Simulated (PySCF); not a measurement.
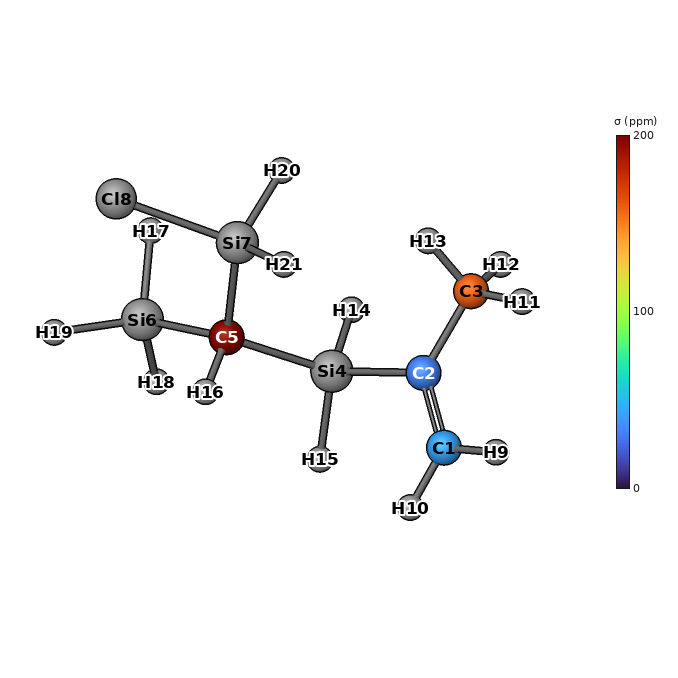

Atoms are coloured by their isotropic NMR shieldings (C only, the others grey). The geometry was computed by an optimisation with PBE0-D3(BJ)/def2-SVP. No frequency run is at hand to confirm it as a minimum. Method: GIAO PBE0/pcSseg-1 NMR shielding, non-relativistic, IEF-PCM tetrahydrofuran (PySCF 2.14.0).

List the isotropic NMR shieldings of the C atoms.

```json
{"atom": "C1", "σ (ppm)": "43.5"}
{"atom": "C2", "σ (ppm)": "32.9"}
{"atom": "C3", "σ (ppm)": "157.2"}
{"atom": "C5", "σ (ppm)": "194.6"}
```

Cost: the PBE0/pcSseg-1 NMR shielding run behind this (21 atoms in its input) took 72 s (wall time) on one thread (processor not recorded).
